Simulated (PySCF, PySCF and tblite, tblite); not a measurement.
# 4-fluoro-2-methylphenol (C₇H₇FO): a path driven as rotation about a bond, and NMR exchange

Aim: the barrier and rate of rotation about a bond in 4-fluoro-2-methylphenol (C₇H₇FO) (`Cc1cc(F)ccc1O`), and what it does to NMR lines.

Programs: PySCF 2.14.0 with density-fitted response routines of our own, and tblite 0.8.0. All values are computed, except where a source is named. Atoms count from 0 throughout.

## Step 1: The starting structure

16 atoms, charge 0, multiplicity 1; geometry from: force field or distance geometry start.

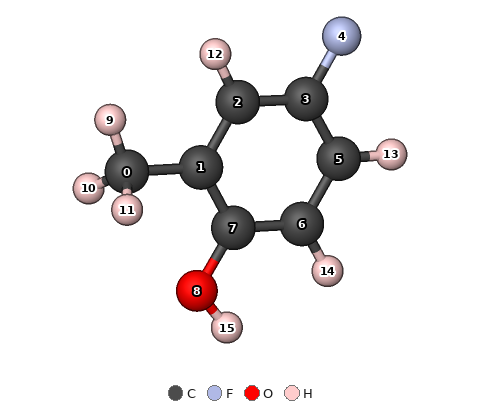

The starting geometry (carbon dark grey, fluorine light blue, oxygen red, hydrogen pink), atoms numbered.

## Step 2: GFN2-xTB relaxation, start minimum

Job settings and geometry (Å):

```
{"job": {"xc": "GFN2-xTB", "basis": "xTB", "kind": "relax"}, "charge": 0, "multiplicity": 1}
C      2.213000    -0.307400     0.116400
C      0.701600    -0.221000     0.058500
C     -0.064100    -1.361800     0.338600
C     -1.462500    -1.266400     0.278500
F     -2.198500    -2.365100     0.551500
C     -2.103600    -0.078500    -0.026200
C     -1.334500     1.060800    -0.295300
C      0.064100     0.981000    -0.239700
O      0.825000     2.076900    -0.502900
H      2.540100    -1.314200     0.379700
H      2.626800    -0.051500    -0.860400
H      2.592100     0.379100     0.876400
H      0.381100    -2.309300     0.591700
H     -3.178400    -0.040800    -0.056900
H     -1.840800     1.997600    -0.531500
H      0.230900     2.829500    -0.689800
```

On the command line:

```sh
$ OMP_NUM_THREADS=1 python ens_run.py task.json out
```

One launch serves the whole session.

The program printed:

```text
step      E/eV     max force
  0    -744.27191    1.205
  1    -744.30409    0.480
  2    -744.31518    0.273
  3    -744.32373    0.214
  4    -744.32642    0.107
  5    -744.32765    0.085
  6    -744.32877    0.084
  7    -744.32971    0.097
  8    -744.33018    0.058
  9    -744.33049    0.053
 10    -744.33088    0.050
 11    -744.33136    0.063
 12    -744.33177    0.049
 13    -744.33205    0.045
 14    -744.33229    0.036
 15    -744.33255    0.053
 16    -744.33279    0.049
 17    -744.33295    0.031
 18    -744.33304    0.023
 19    -744.33309    0.019
 20    -744.33313    0.013
 21    -744.33315    0.013
 22    -744.33318    0.014
 23    -744.33320    0.014
 24    -744.33321    0.009
 25    -744.33322    0.006
 26    -744.33323    0.008
 27    -744.33323    0.009
 28    -744.33324    0.006
 29    -744.33324    0.004
 30    -744.33324    0.004
 31    -744.33324    0.004
 32    -744.33325    0.002
```

Gain 0.061 eV; displacement 0.03 Å root mean square.

## Step 3: Relaxed scan, rotation

Job settings and geometry (Å):

```
{"job": {"xc": "GFN2-xTB", "basis": "xTB", "coordinate": [["t", [6, 7, 8, 15], 0.5], ["t", [1, 7, 8, 15], 0.5]], "kind": "drive"}, "charge": 0, "multiplicity": 1}
C      2.189983    -0.294729     0.115746
C      0.696269    -0.244287     0.074501
C     -0.082989    -1.357271     0.336087
C     -1.462703    -1.263644     0.285226
F     -2.203110    -2.365741     0.545328
C     -2.101726    -0.080486    -0.022857
C     -1.327167     1.036612    -0.285337
C      0.057722     0.963315    -0.238747
O      0.842719     2.047332    -0.491947
H      2.539466    -1.290597     0.371448
H      2.598101    -0.007338    -0.851926
H      2.565801     0.417983     0.848046
H      0.375860    -2.302486     0.580823
H     -3.178137    -0.035761    -0.056132
H     -1.805826     1.975535    -0.529325
H      0.288139     2.810506    -0.692345
```

The program printed:

```text
point  coordinate     E/eV
  0    -75.300     -744.31591
  1    -60.400     -744.27063
  2    -45.500     -744.20970
  3    -30.400     -744.14982
  4    -15.200     -744.10778
  5      0.100     -744.09572
  6     15.300     -744.11537
  7     30.500     -744.16073
  8     45.500     -744.21539
  9     60.400     -744.26766
 10     75.300     -744.30240
 11     90.000     -744.31625
```

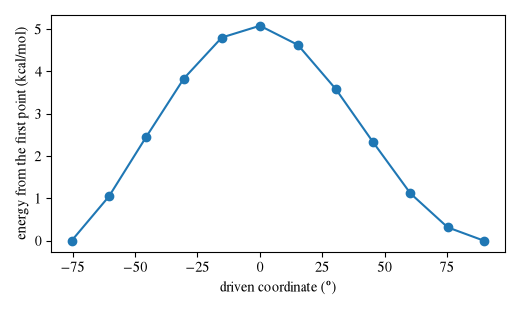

Energy along the scan.

## Step 4: Nudged elastic band, leg 1

Changed since step 3:

```diff
@@ -1,2 +1,2 @@
-{"job": {"xc": "GFN2-xTB", "basis": "xTB", "coordinate": [["t", [6, 7, 8, 15], 0.5], ["t", [1, 7, 8, 15], 0.5]], "kind": "drive"}, "charge": 0, "multiplicity": 1}
+{"job": {"xc": "GFN2-xTB", "basis": "xTB", "kind": "neb"}, "charge": 0, "multiplicity": 1}
 C      2.189983    -0.294729     0.115746
```

The program printed:

```text
image   E - E0 / eV
  0       0.0000
  1       0.0675
  2       0.2009
  3       0.2360
  4       0.1341
  5       0.0379
  6       0.0158
```

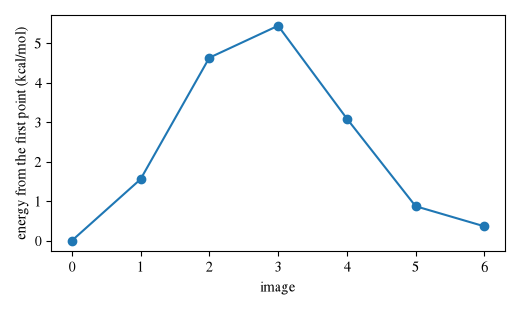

Energy along the band.

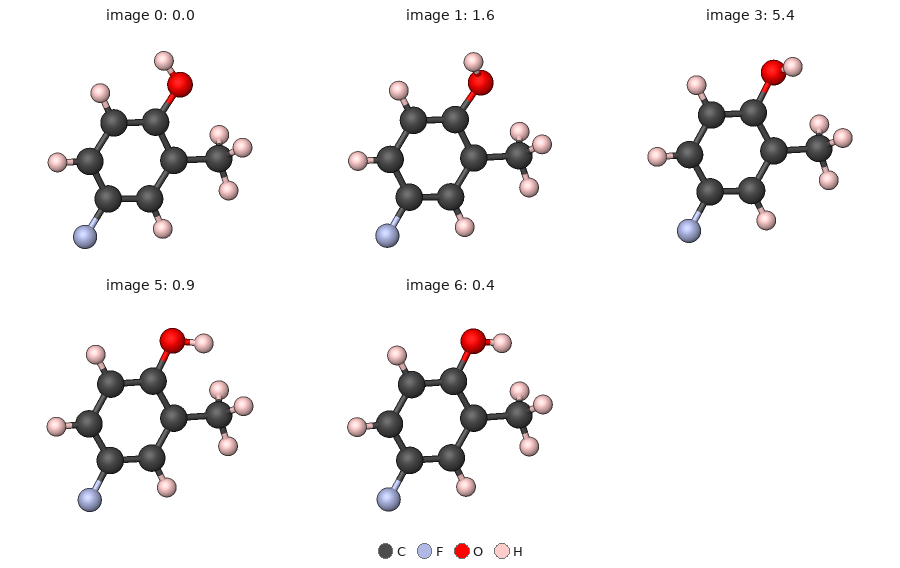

Images along the band, with energies in kcal/mol.

## Step 5: Saddle search, leg 1

Job settings and geometry (Å):

```
{"job": {"xc": "GFN2-xTB", "basis": "xTB", "kind": "saddle"}, "charge": 0, "multiplicity": 1}
C      2.152167    -0.228574     0.078602
C      0.656755    -0.201875     0.034326
C     -0.090553    -1.317860     0.377340
C     -1.470180    -1.265479     0.325653
F     -2.175432    -2.368001     0.662290
C     -2.146023    -0.123599    -0.056374
C     -1.405217     0.992003    -0.401515
C     -0.017610     0.958220    -0.362838
O      0.698996     2.063630    -0.780544
H      2.509385    -1.223351     0.329004
H      2.559982     0.066431    -0.886614
H      2.526398     0.475192     0.822573
H      0.394023    -2.232584     0.681874
H     -3.223660    -0.115660    -0.081316
H     -1.898464     1.900412    -0.711583
H      0.929433     2.621095    -0.030879
```

The program printed:

```text
step      E/eV     max force
  0    -744.09720   0.0517
  1    -744.09606   0.1582
  2    -744.09634   0.0401
  3    -744.09693   0.0579
  4    -744.09718   0.1041
  5    -744.09734   0.0196
  6    -744.09767   0.0145
  7    -744.09795   0.0506
  8    -744.09784   0.0073
  9    -744.09803   0.0161
 10    -744.09820   0.0198
 11    -744.09835   0.0118
 12    -744.09846   0.0313
 13    -744.09842   0.0044
 14    -744.09849   0.0102
 15    -744.09854   0.0120
 16    -744.09857   0.0075
 17    -744.09858   0.0046
 18    -744.09858   0.0014
lowest wavenumbers (cm-1): -403.6 70.0 137.7 197.9 270.7 326.0
```

Point group C1; 1 imaginary mode, 404i cm⁻¹, carried by H15. Steps downhill from it reached both ends.

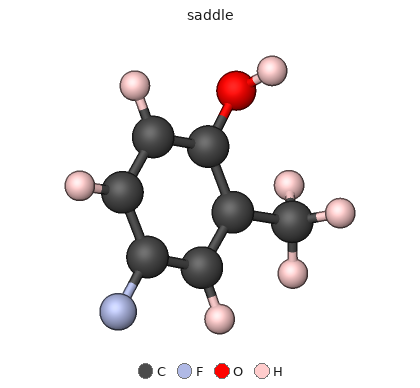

The saddle point.

## Step 6: Shieldings, start: PBE0/pcSseg-1

Job settings and geometry (Å):

```
{"job": {"kind": "nmr", "xc": "PBE0", "basis": "pcSseg-1", "pop": false}, "charge": 0, "multiplicity": 1}
C      2.189983    -0.294729     0.115746
C      0.696269    -0.244287     0.074501
C     -0.082989    -1.357271     0.336087
C     -1.462703    -1.263644     0.285226
F     -2.203110    -2.365741     0.545328
C     -2.101726    -0.080486    -0.022857
C     -1.327167     1.036612    -0.285337
C      0.057722     0.963315    -0.238747
O      0.842719     2.047332    -0.491947
H      2.539466    -1.290597     0.371448
H      2.598101    -0.007338    -0.851926
H      2.565801     0.417983     0.848046
H      0.375860    -2.302486     0.580823
H     -3.178137    -0.035761    -0.056132
H     -1.805826     1.975535    -0.529325
H      0.288139     2.810506    -0.692345
```

The program printed:

```text
coarse grid: 14120 points
cycle   1  E = -445.3185838912  dE =  1.638e+00  |g| = 7.053e-01  |ddm| = 3.968e+00
cycle   2  E = -445.2623135494  dE =  5.627e-02  |g| = 9.282e-01  |ddm| = 1.598e+00
cycle   3  E = -445.4084337692  dE = -1.461e-01  |g| = 1.244e-01  |ddm| = 9.997e-01
cycle   4  E = -445.4116226364  dE = -3.189e-03  |g| = 4.190e-02  |ddm| = 1.566e-01
cycle   5  E = -445.4119949451  dE = -3.723e-04  |g| = 1.657e-02  |ddm| = 5.279e-02
cycle   6  E = -445.4120620604  dE = -6.712e-05  |g| = 4.004e-03  |ddm| = 2.028e-02
cycle   7  E = -445.4120658205  dE = -3.760e-06  |g| = 1.472e-03  |ddm| = 5.560e-03
final grid: 138872 points
cycle   8  E = -445.4810750511  dE = -3.685e-05  |g| = 1.093e-02  |ddm| = 4.620e-02
cycle   9  E = -445.4810487964  dE =  2.625e-05  |g| = 1.616e-02  |ddm| = 2.600e-02
cycle  10  E = -445.4811005094  dE = -5.171e-05  |g| = 1.393e-03  |ddm| = 1.635e-02
cycle  11  E = -445.4811009048  dE = -3.953e-07  |g| = 1.742e-04  |ddm| = 1.302e-03
cycle  12  E = -445.4811009088  dE = -4.054e-09  |g| = 1.111e-04  |ddm| = 2.312e-04
cycle  13  E = -445.4811009118  dE = -2.958e-09  |g| = 2.809e-05  |ddm| = 1.310e-04
cycle  14  E = -445.4811009120  dE = -1.992e-10  |g| = 9.528e-06  |ddm| = 3.463e-05
converged SCF energy = -445.4811009120

GIAO shielding tensors (ppm)
atom      isotropic    diamagn.    paramagn.     s11        s22        s33       span
  0 C      166.987     243.603     -76.617    156.358    159.441    185.161     28.803
  1 C       55.511     261.967    -206.456    -19.922     18.283    168.171    188.094
  2 C       63.634     252.506    -188.873    -17.557     57.445    151.013    168.570
  3 C       20.801     254.107    -233.307    -59.936     37.680     84.658    144.593
  4 F      300.549     478.482    -177.933    226.253    317.795    357.600    131.347
  5 C       68.534     256.871    -188.337    -14.711     53.997    166.315    181.025
  6 C       69.463     260.317    -190.854    -12.224     64.956    155.657    167.881
  7 C       29.819     252.353    -222.534    -57.396     25.712    121.140    178.536
  8 O      216.542     388.667    -172.124    176.023    232.625    240.979     64.957
  9 H       29.734      29.216       0.518     24.484     29.171     35.548     11.065
 10 H       29.152      28.097       1.055     24.429     27.816     35.211     10.781
 11 H       29.149      28.102       1.047     24.421     27.825     35.201     10.779
 12 H       24.531      31.742      -7.210     20.748     24.324     28.522      7.774
 13 H       24.701      29.742      -5.041     21.144     25.783     27.175      6.030
 14 H       25.123      32.409      -7.286     21.334     25.840     28.196      6.862
 15 H       27.460      31.947      -4.487     19.404     25.920     37.055     17.651
```

Wall time 24 s (1 thread of Intel Xeon Platinum 8488C, shared host); peak memory 0.85 GiB.

Key values: HOMO -6.41 eV, LUMO -0.38 eV; dipole 2.21 D.

## Step 7: Shieldings, saddle of leg 1: PBE0/pcSseg-1

Job settings and geometry (Å):

```
{"job": {"kind": "nmr", "xc": "PBE0", "basis": "pcSseg-1", "pop": false}, "charge": 0, "multiplicity": 1}
C      2.156767    -0.234998     0.079708
C      0.660706    -0.209054     0.032080
C     -0.090602    -1.311749     0.410070
C     -1.470442    -1.252954     0.363337
F     -2.181956    -2.338550     0.738949
C     -2.141805    -0.120707    -0.055983
C     -1.396216     0.981113    -0.432953
C     -0.009192     0.943858    -0.389089
O      0.716026     2.038433    -0.822471
H      2.527304    -1.255466     0.043743
H      2.565373     0.328846    -0.755757
H      2.511059     0.226225     1.002677
H      0.392298    -2.218797     0.739457
H     -3.219296    -0.108712    -0.085885
H     -1.884363     1.881806    -0.772668
H      0.864339     2.650707    -0.095214
```

The program printed:

```text
coarse grid: 14120 points
cycle   1  E = -445.3104565570  dE =  1.615e+00  |g| = 7.189e-01  |ddm| = 3.969e+00
cycle   2  E = -445.2565468198  dE =  5.391e-02  |g| = 9.336e-01  |ddm| = 1.459e+00
cycle   3  E = -445.4042943206  dE = -1.477e-01  |g| = 1.032e-01  |ddm| = 9.165e-01
cycle   4  E = -445.4063945840  dE = -2.100e-03  |g| = 3.735e-02  |ddm| = 1.348e-01
cycle   5  E = -445.4066974448  dE = -3.029e-04  |g| = 1.446e-02  |ddm| = 4.662e-02
cycle   6  E = -445.4067465224  dE = -4.908e-05  |g| = 3.596e-03  |ddm| = 1.754e-02
cycle   7  E = -445.4067495186  dE = -2.996e-06  |g| = 1.245e-03  |ddm| = 4.984e-03
final grid: 138872 points
cycle   8  E = -445.4757993882  dE = -3.622e-05  |g| = 1.038e-02  |ddm| = 4.383e-02
cycle   9  E = -445.4757779406  dE =  2.145e-05  |g| = 1.504e-02  |ddm| = 2.531e-02
cycle  10  E = -445.4758221912  dE = -4.425e-05  |g| = 1.334e-03  |ddm| = 1.564e-02
cycle  11  E = -445.4758225571  dE = -3.659e-07  |g| = 2.489e-04  |ddm| = 1.326e-03
cycle  12  E = -445.4758225651  dE = -8.017e-09  |g| = 1.804e-04  |ddm| = 4.018e-04
cycle  13  E = -445.4758225736  dE = -8.486e-09  |g| = 1.979e-05  |ddm| = 1.933e-04
cycle  14  E = -445.4758225737  dE = -8.856e-11  |g| = 6.491e-06  |ddm| = 2.390e-05
converged SCF energy = -445.4758225737

GIAO shielding tensors (ppm)
atom      isotropic    diamagn.    paramagn.     s11        s22        s33       span
  0 C      167.818     244.066     -76.247    156.034    161.767    185.655     29.621
  1 C       45.806     262.971    -217.164    -38.595     10.906    165.109    203.704
  2 C       64.640     253.270    -188.630    -15.663     57.091    152.492    168.156
  3 C       17.801     254.228    -236.426    -66.392     35.090     84.705    151.097
  4 F      293.072     478.456    -185.383    213.387    307.823    358.008    144.621
  5 C       68.110     257.327    -189.217    -14.552     53.091    165.791    180.343
  6 C       55.950     255.684    -199.734    -34.983     42.755    160.079    195.062
  7 C       30.053     250.635    -220.582    -61.480     37.990    113.651    175.131
  8 O      252.270     388.620    -136.350    198.443    251.101    307.266    108.823
  9 H       29.636      29.019       0.617     24.349     28.953     35.606     11.257
 10 H       28.595      28.715      -0.119     23.096     28.953     33.737     10.641
 11 H       29.430      28.449       0.982     25.730     26.710     35.852     10.122
 12 H       24.497      31.901      -7.405     20.493     24.272     28.724      8.231
 13 H       24.597      29.680      -5.083     21.001     25.623     27.166      6.165
 14 H       24.272      31.150      -6.877     20.797     24.381     27.639      6.842
 15 H       29.217      32.325      -3.108     22.845     23.929     40.878     18.033
```

Wall time 29 s (1 thread of Intel Xeon Platinum 8488C, shared host); peak memory 0.86 GiB.

Key values: HOMO -6.88 eV, LUMO -0.44 eV; dipole 2.16 D.

Orbitals, density, ELF and potential are computed afterwards from the orbital file.

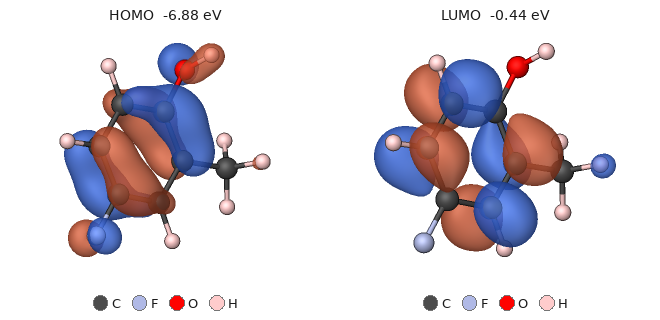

Frontier orbitals at PBE0/pcSseg-1; each surface holds 70 % of the orbital's density, blue and red mark the sign.

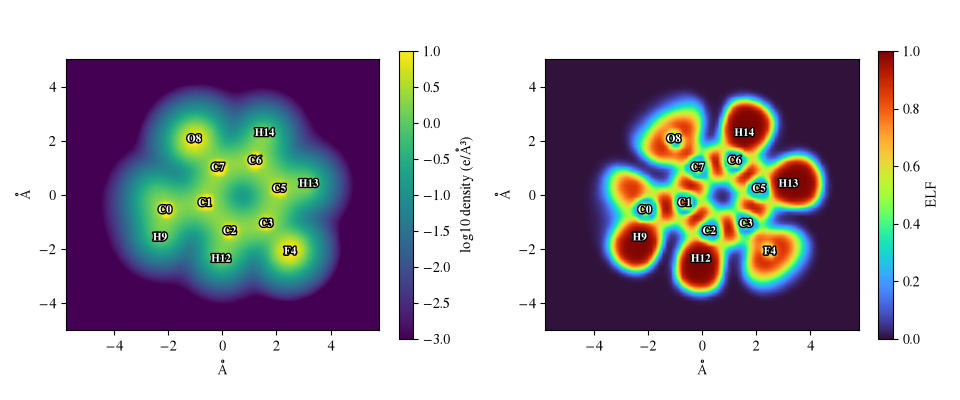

Density (left) and ELF (right) in a plane through or near 13 of the atoms.

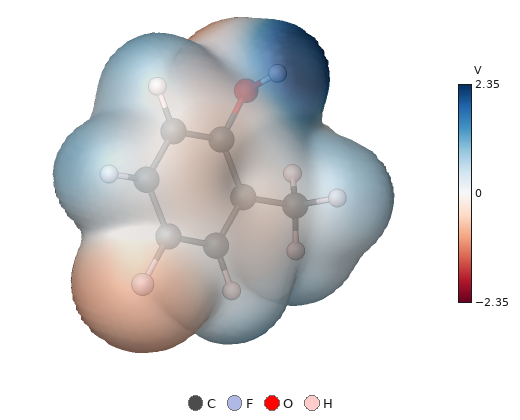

Electrostatic potential on the surface of density 0.002 e/bohr³; red is low, blue high. It runs from -1.25 V near O8 to 2.35 V near H15.

## Step 8: Shieldings, end: PBE0/pcSseg-1

Job settings and geometry (Å):

```
{"job": {"kind": "nmr", "xc": "PBE0", "basis": "pcSseg-1", "pop": false}, "charge": 0, "multiplicity": 1}
C      2.117539    -0.127240     0.134902
C      0.616065    -0.136508     0.066740
C     -0.099333    -1.289564     0.350793
C     -1.479315    -1.280789     0.284081
F     -2.153466    -2.419239     0.566717
C     -2.184638    -0.144168    -0.061678
C     -1.478288     1.007977    -0.345654
C     -0.088951     1.020563    -0.284550
O      0.541335     2.190299    -0.577287
H      2.485029    -1.108416     0.420873
H      2.552700     0.125713    -0.833616
H      2.471726     0.593333     0.874304
H      0.412329    -2.199319     0.624083
H     -3.261224    -0.166773    -0.106283
H     -1.986921     1.917997    -0.619605
H      1.495966     2.074047    -0.504088
```

The program printed:

```text
coarse grid: 14120 points
cycle   1  E = -445.3183069143  dE =  1.637e+00  |g| = 7.036e-01  |ddm| = 3.984e+00
cycle   2  E = -445.2610000004  dE =  5.731e-02  |g| = 9.307e-01  |ddm| = 1.498e+00
cycle   3  E = -445.4073879434  dE = -1.464e-01  |g| = 1.250e-01  |ddm| = 9.380e-01
cycle   4  E = -445.4106393086  dE = -3.251e-03  |g| = 4.155e-02  |ddm| = 1.671e-01
cycle   5  E = -445.4110122170  dE = -3.729e-04  |g| = 1.570e-02  |ddm| = 5.483e-02
cycle   6  E = -445.4110719753  dE = -5.976e-05  |g| = 3.927e-03  |ddm| = 1.906e-02
cycle   7  E = -445.4110756180  dE = -3.643e-06  |g| = 1.388e-03  |ddm| = 5.073e-03
final grid: 138872 points
cycle   8  E = -445.4802070838  dE = -3.944e-05  |g| = 1.076e-02  |ddm| = 4.610e-02
cycle   9  E = -445.4801821555  dE =  2.493e-05  |g| = 1.591e-02  |ddm| = 2.490e-02
cycle  10  E = -445.4802316384  dE = -4.948e-05  |g| = 1.416e-03  |ddm| = 1.561e-02
cycle  11  E = -445.4802320370  dE = -3.986e-07  |g| = 1.921e-04  |ddm| = 1.287e-03
cycle  12  E = -445.4802320407  dE = -3.788e-09  |g| = 1.377e-04  |ddm| = 2.691e-04
cycle  13  E = -445.4802320454  dE = -4.605e-09  |g| = 2.715e-05  |ddm| = 1.594e-04
cycle  14  E = -445.4802320455  dE = -1.858e-10  |g| = 9.143e-06  |ddm| = 3.468e-05
converged SCF energy = -445.4802320455

GIAO shielding tensors (ppm)
atom      isotropic    diamagn.    paramagn.     s11        s22        s33       span
  0 C      169.390     247.009     -77.619    159.354    160.227    188.590     29.236
  1 C       61.823     266.182    -204.359    -15.664     35.759    165.373    181.037
  2 C       64.451     253.579    -189.128    -16.236     59.674    149.916    166.153
  3 C       21.234     254.083    -232.849    -58.810     37.704     84.809    143.619
  4 F      301.031     478.479    -177.448    227.210    318.700    357.183    129.973
  5 C       66.235     256.829    -190.594    -18.056     50.321    166.440    184.495
  6 C       66.308     255.252    -188.944    -16.871     49.397    166.398    183.269
  7 C       29.112     251.328    -222.215    -58.192     24.758    120.770    178.962
  8 O      220.045     388.117    -168.073    170.383    225.627    264.124     93.741
  9 H       29.373      29.864      -0.491     24.028     28.857     35.233     11.206
 10 H       29.489      29.713      -0.225     25.007     27.703     35.756     10.749
 11 H       29.485      29.702      -0.217     25.010     27.684     35.760     10.750
 12 H       24.593      32.161      -7.567     20.639     24.388     28.754      8.115
 13 H       24.519      29.545      -5.026     21.058     25.490     27.009      5.951
 14 H       24.595      30.599      -6.003     20.731     25.267     27.788      7.057
 15 H       27.317      33.562      -6.246     17.721     28.265     35.964     18.244
```

It took 24 s on 1 thread of Intel Xeon Platinum 8488C, shared host; peak memory 0.86 GiB.

Key values: HOMO -6.42 eV, LUMO -0.40 eV; dipole 2.54 D.

[end of part 1 of 2]
